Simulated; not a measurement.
**GaBiH₂ (slab): density, localisation and related maps**

The calculation's input:

```
crystal:
  lattice:
    - [4.537280378, 0.0, 0.0]
    - [-2.268640189, 3.9294000714, 0.0]
    - [0.0, 0.0, 25.8582420461]
  atoms:
    - { symbol: Ga, position: [0.3333333333, 0.6666666667, 0.2748435899] }
    - { symbol: Bi, position: [0.6666666667, 0.3333333333, 0.2433009411] }
    - { symbol: H, position: [0.3333333333, 0.6666666667, 0.335642346] }
    - { symbol: H, position: [0.6666666667, 0.3333333333, 0.1740257513] }
    - { symbol: Ga, position: [0.0, 1.3333333333, 0.5370083964] }
    - { symbol: Bi, position: [0.3333333333, 1.0, 0.5054657476] }
    - { symbol: H, position: [0.0, 1.3333333333, 0.5978071525] }
    - { symbol: H, position: [0.3333333333, 1.0, 0.4361905578] }
basis:
  ecutwfc: 420
kpoints:
  mp_grid: { grid: [6, 6, 1] }
hamiltonian:
  xc: pbe
  dispersion: d3bj
scf:
  occupations: { method: gaussian, width: 0.05 }
output:
  forces: true
  eigenvalues: true
  write_density: true
  write_potential: true
  elf: true
  volumetric_format: npy
efield:
  axis: 3
  dipole_correction: true
  ramp_width: 0.04
```

Run with:

```sh
dft run input.yaml --threads 1 --pin off --max-ram 3072MiB --backend cpu --events-out ev --progress --plain --runs-dir out
```

All numbers below come from an electronic-structure code, DFT PBE+D3(BJ), scalar-relativistic, plane waves, PAW.

The density is the valence pseudo-density of a PAW calculation; it isn't the true density close to the nuclei.

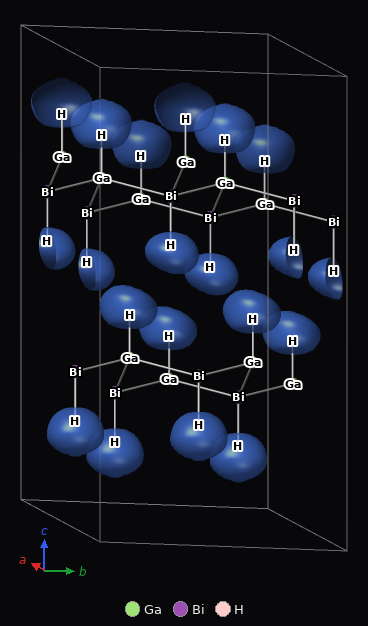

Figure 1. Isosurface of the ELF at 0.9 (blue), seen at an oblique angle. Only the valence region is drawn (cores and ρ < 0.01 e/Å³ removed). Sticks mark near contacts.

> Where are the electrons localised?

At this value the surface marks out four regions around hydrogen nuclei, counted in one cell of 8 atoms. Counts are for one cell; the picture repeats the cell along the surface. Profiles from the grid: Ga–H (1.57 Å): the ELF climbs to about 1 towards the hydrogen. Bi–H (1.79 Å): the ELF climbs to about 1 towards the hydrogen.

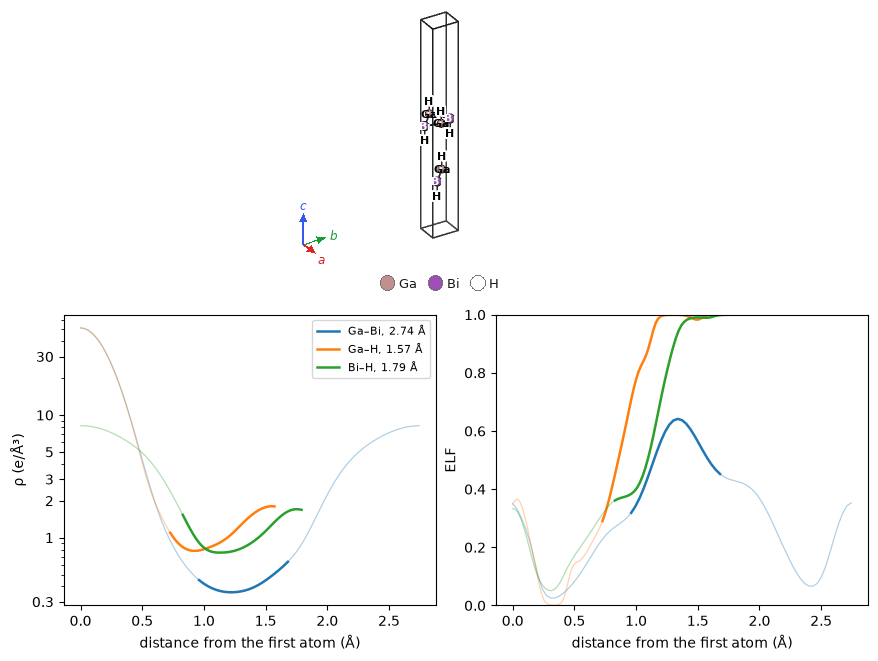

Figure 2. Valence pseudo-density and ELF along straight lines between neighbouring atoms. Thin, pale parts lie inside the atomic spheres. The structure is drawn too.

> Compare the contacts.

Ga–Bi (2.74 Å): the density is about 0.38 e/Å³ at the midpoint; the ELF peaks at about 0.65 between the atoms.
Ga–H (1.57 Å): the density is about 0.91 e/Å³ at the midpoint; the ELF climbs to about 1 towards the hydrogen.
Bi–H (1.79 Å): ρ is about 1.1 e/Å³ halfway; the ELF climbs to about 1 towards the hydrogen.

Run time: the PBE+D3(BJ) single point behind this (8 atoms in its input) took 89 s (wall time) on one thread of AMD EPYC 7571, with a peak memory of 0.73 GiB. The host was shared, and the program was a development build.
